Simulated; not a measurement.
# Calculations on BH₄O

## 1. Relaxation

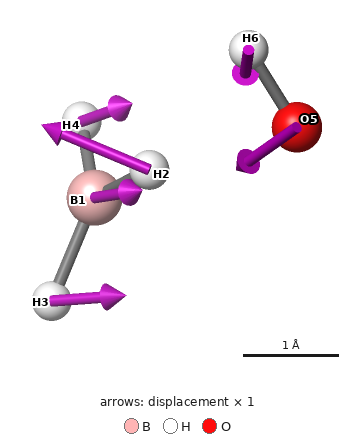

This is a relaxation of BH4O (multiplicity 2). The starting structure is drawn; purple arrows show the displacements, at their true length. The two geometries are superimposed by the best rigid fit.

Style: ball-and-stick. Shown from a free direction.

The run was meant to prepare an end point of a later path (reaction) calculation, from a guessed geometry; whether the relaxed structure still is that end point isn't judged here.

The calculation used UKS BHLYP-D4/6-31G* in the program.

Input file:
```yaml
crystal:
  periodic: [false, false, false]
  atoms:
    - { symbol: B, position_ang: [0.014264, -0.011777, -0.102624] }
    - { symbol: H, position_ang: [0.059881, -0.205517, 1.067596] }
    - { symbol: H, position_ang: [1.021816, 0.116276, -0.710025] }
    - { symbol: H, position_ang: [-1.034418, 0.032252, -0.655154] }
    - { symbol: O, position_ang: [0.010365, 0.013937, 3.267636] }
    - { symbol: H, position_ang: [-0.586308, -0.746271, 3.219673] }
magnetization:
  spin_polarized: true
  initial_magnetization: 1
basis:
  gaussian: { orbitals: "6-31G*" }
hamiltonian:
  xc: { name: BHLYP }
  dispersion: d4
relax:
  f_tol: 0.03
  max_steps: 50
output:
  orbitals: {}
```

Launched with:
```bash
dft run input.yaml --threads 1 --pin off --max-ram 2048MiB --backend cpu --events-out ev --progress --plain --runs-dir out
```

**Describe the change and its energy.**

The largest move after the best rigid fit is that of H2, 1.24 Å. By element the largest moves are H 1.24 Å, O 1.18 Å, B 0.86 Å. Some distances before and after: B1–O5 3.370 → 1.370 Å, B1–H4 1.186 → 1.285 Å, B1–H2 1.187 → 1.285 Å, O5–H6 0.968 → 0.957 Å. New bonds form, among them: B1–O5 (3.37 → 1.37 Å). Among the angles between lasting bonds that change: H2–B1–H4 120.0° → 68.9°, H3–B1–H4 120.6° → 115.2°, H2–B1–H3 119.4° → 115.3°. The energy falls by 173.2 kJ/mol in 31 accepted moves (35 points after the start). The largest force component goes from 0.074 to 0.02 eV/Å. The line search rejected the trial steps at points 5, 11, 20, 33 of the run, counted from 0. The forces were under the threshold at step 6 (counted from 0), but the run went on from there.

Limits of the set-up: the start holds two separate molecules, 2.2 Å apart at their closest, whose relative position is a soft coordinate.

## 2. Relaxation

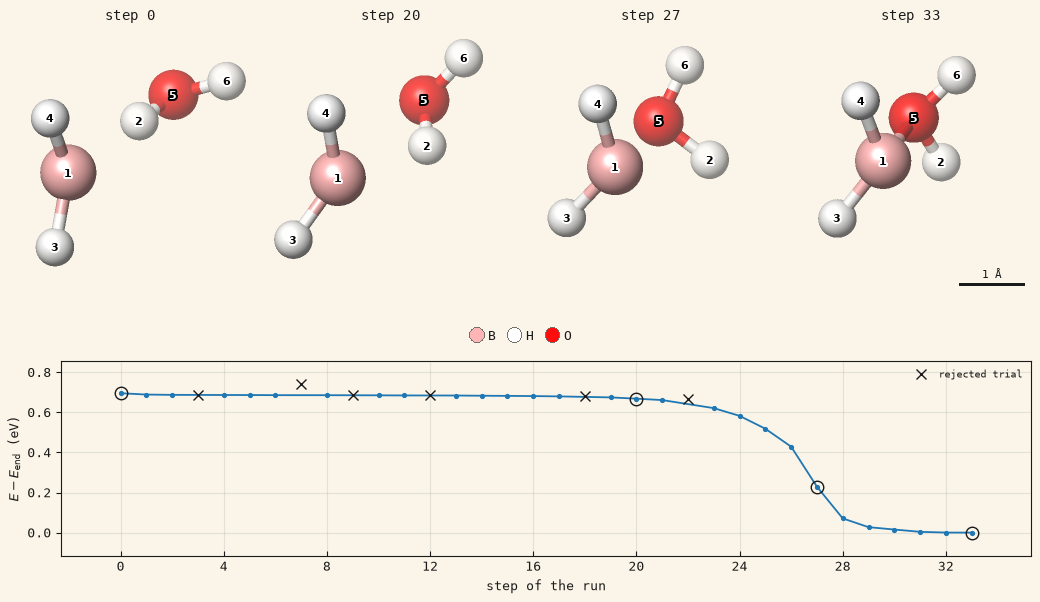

Frames of a relaxation of BH$_{4}$O (multiplicity 2), marked on the history of the run. The picture is a ball-and-stick view, seen from a free direction.

The run was meant to prepare an end point of a later path (reaction) calculation, from a guessed geometry; whether the relaxed structure still is that end point isn't judged here.

Computed with an electronic-structure code, UKS BHLYP-D4/6-31G*. (collinear spin; force threshold 0.03 eV/Å; at most 50 steps)

> What happens along the run?

The energy falls by 0.695 eV in 27 accepted moves (33 points after the start). The largest force component goes from 0.89 to 0.0093 eV/Å. The line search rejected the trial steps at points 3, 7, 9, 12, 18, 22 of the run, counted from 0. The forces were under the threshold at step 6 (counted from 0), but the run went on from there. The atom that moves furthest after the best rigid fit is O5 (1.17 Å). By element the largest moves are O 1.17 Å, H 1.04 Å, B 0.64 Å. Near-neighbour distances that change, for instance: B1–O5 3.363 → 1.690 Å, H2–O5 0.980 → 0.961 Å, B1–H3 1.182 → 1.190 Å. New bonds form, among them: B1–O5 (3.36 → 1.69 Å). Bond angles that change, for instance: H3–B1–H4 130.3° → 124.0°, H2–O5–H6 103.7° → 107.0°. From step 0 to 20: H2 moves most (0.59 Å), energy −0.027 eV. From step 20 to 27: O5 moves most (0.80 Å), energy −0.439 eV. From step 27 to 33: H atoms move most (0.37 Å), energy −0.229 eV.

| step | E − E(0), eV | largest force component, eV/Å | note |
| --- | --- | --- | --- |
| 0 | 0.0000 | 0.8906 |  |
| 1 | -0.0067 | 0.3115 |  |
| 2 | -0.0082 | 0.2301 |  |
| 3 | -0.0079 | 0.1199 | rejected |
| 4 | -0.0089 | 0.0555 |  |
| 5 | -0.0091 | 0.0516 |  |
| 6 | -0.0097 | 0.0109 |  |
| 7 | 0.0437 | 1.7795 | rejected |
| 8 | -0.0099 | 0.1181 |  |
| 9 | -0.0099 | 0.2000 | rejected |
| 10 | -0.0105 | 0.0445 |  |
| 11 | -0.0111 | 0.0653 |  |
| 12 | -0.0108 | 0.1474 | rejected |
| 14 | -0.0126 | 0.0829 |  |
| 15 | -0.0133 | 0.1951 |  |
| 16 | -0.0142 | 0.2234 |  |
| 17 | -0.0159 | 0.3169 |  |
| 18 | -0.0153 | 0.6021 | rejected |
| 20 | -0.0272 | 0.3742 |  |
| 21 | -0.0342 | 0.8150 |  |
| 22 | -0.0282 | 2.1155 | rejected |
| 23 | -0.0743 | 0.2739 |  |
| 25 | -0.1771 | 1.0812 |  |
| 26 | -0.2667 | 2.0746 |  |
| 27 | -0.4662 | 1.8887 |  |
| 28 | -0.6243 | 1.3105 |  |
| 29 | -0.6680 | 0.2516 |  |
| 31 | -0.6913 | 0.1836 |  |
| 32 | -0.6949 | 0.0334 |  |
| 33 | -0.6953 | 0.0093 |  |

Limits of the set-up: the start holds two separate molecules, 2.4 Å apart at their closest, whose relative position is a soft coordinate.

## 3. Path

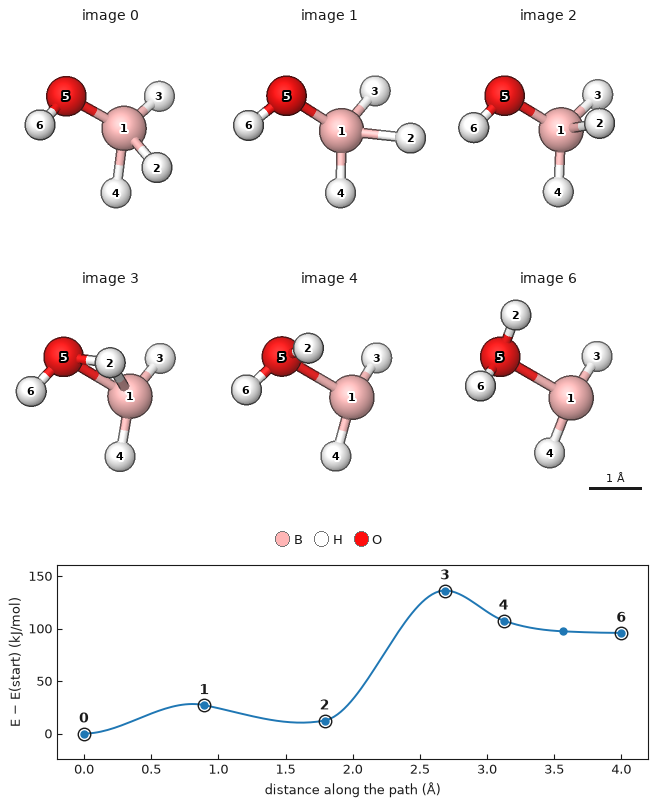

NEB run on BH4O (multiplicity 2). Images are numbered from 0 (start) to 6 (end). The picture is a ball-and-stick view, seen at a tilt.

Computed with UKS BHLYP-D4/6-31G*.

Input file:
```yaml
crystal:
  periodic: [false, false, false]
  atoms:
    - { symbol: B, position_ang: [0.112451, 0.024084, 0.746521] }
    - { symbol: H, position_ang: [0.073652, -1.216446, 0.414254] }
    - { symbol: H, position_ang: [0.845379, 0.698248, 0.104105] }
    - { symbol: H, position_ang: [-1.00285, -0.266979, 0.177818] }
    - { symbol: O, position_ang: [0.03278, 0.268549, 2.092262] }
    - { symbol: H, position_ang: [-0.575812, -0.308557, 2.552143] }
magnetization:
  spin_polarized: true
  initial_magnetization: 1
basis:
  gaussian: { orbitals: "6-31G*" }
hamiltonian:
  xc: { name: BHLYP }
  dispersion: d4
neb:
  order_check: false
  images: 5
  f_tol: 0.05
  max_iterations: 60
  final_atoms:
    - { symbol: B, position_ang: [-0.25866627, 0.02594716, 0.20318] }
    - { symbol: H, position_ang: [0.8292744, -0.90311641, 1.84764879] }
    - { symbol: H, position_ang: [0.76139717, 0.45225444, -0.2383129] }
    - { symbol: H, position_ang: [-1.2761994, 0.64299189, 0.24291245] }
    - { symbol: O, position_ang: [0.0945967, -0.28403236, 1.82657597] }
    - { symbol: H, position_ang: [-0.6648026, -0.73514572, 2.20509868] }
  initial_path:
    images:
      - { positions_ang: [[0.112451, 0.024084, 0.746521], [0.073652, -1.216446, 0.414254], [0.845379, 0.698248, 0.104105], [-1.00285, -0.266979, 0.177818], [0.03278, 0.268549, 2.092262], [-0.575812, -0.308557, 2.552143]] }
      - { positions_ang: [[0.07817111, 0.01909448, 0.49838102], [0.02511651, -0.80250734, 0.75606841], [0.9025385, 0.57760116, -0.11074486], [-0.97864327, -0.28848905, -0.09591028], [-0.02686556, 0.19241837, 2.31067815], [-0.51471729, -0.49921862, 2.72863057]] }
      - { positions_ang: [[0.04389121, 0.01410496, 0.25024103], [-0.02341898, -0.38856868, 1.09788283], [0.959698, 0.45695432, -0.32559472], [-0.95443653, -0.3099991, -0.36963857], [-0.08651113, 0.11628774, 2.52909429], [-0.45362257, -0.68988024, 2.90511814]] }
      - { positions_ang: [[0.00961132, 0.00911545, 0.00210105], [-0.07195448, 0.02536999, 1.43969724], [1.0168575, 0.33630747, -0.54044458], [-0.9302298, -0.33150915, -0.64336685], [-0.14615669, 0.0401571, 2.74751044], [-0.39252786, -0.88054186, 3.0816057]] }
      - { positions_ang: [[-0.07981454, 0.01472602, 0.06912737], [0.22845515, -0.28412548, 1.57568109], [0.93170406, 0.37495646, -0.43973402], [-1.045553, -0.00667547, -0.34794042], [-0.06590556, -0.06790605, 2.44053228], [-0.48328611, -0.83207648, 2.78943669]] }
      - { positions_ang: [[-0.1692404, 0.02033659, 0.13615368], [0.52886477, -0.59362095, 1.71166494], [0.84655061, 0.41360545, -0.33902346], [-1.1608762, 0.31815821, -0.05251399], [0.01434557, -0.1759692, 2.13355413], [-0.57404435, -0.7836111, 2.49726769]] }
      - { positions_ang: [[-0.25866627, 0.02594716, 0.20318], [0.8292744, -0.90311641, 1.84764879], [0.76139717, 0.45225444, -0.2383129], [-1.2761994, 0.64299189, 0.24291245], [0.0945967, -0.28403236, 1.82657597], [-0.6648026, -0.73514572, 2.20509868]] }
```

Command:
```bash
dft run input.yaml --threads 1 --pin off --max-ram 2048MiB --backend cpu --events-out ev --progress --plain --runs-dir out
```

Read off the barrier and say what moves.

Answer. The path has more than one stage, and so few images may leave a stage unresolved. Breaking: B1–H2 (1.28 → 1.49 at the top → 2.18 Å). Forming: H2–O5 (2.24 → 1.11 at the top → 0.96 Å). Forward barrier 136.2 kJ/mol, backward barrier 40.4 kJ/mol, with image 3 at the top; the reaction energy is +95.8 kJ/mol. The profile has 2 maxima (images 1, 3) with a dip at image 2 (+12.4 kJ/mol), so the process runs in steps. The band converged in 33 iterations. The largest component of the band force went from 17 to 0.037 eV/Å. The climbing image converged on the top of the path. Its vibrational analysis gives one imaginary mode (1365i cm⁻¹), as a transition state must have.

Wall times: BHLYP-D4/6-31G* vibrational analysis, 22 s; BHLYP-D4/6-31G* relaxation (2 runs, 6 atoms), 36 to 59 s each; BHLYP-D4/6-31G* path search (6 atoms), 2.7 min. They ran on one thread of Arm Neoverse V2. The times give a sense of scale, and aren't a controlled comparison. The hosts were shared, so the times are rough. The program was a development build.
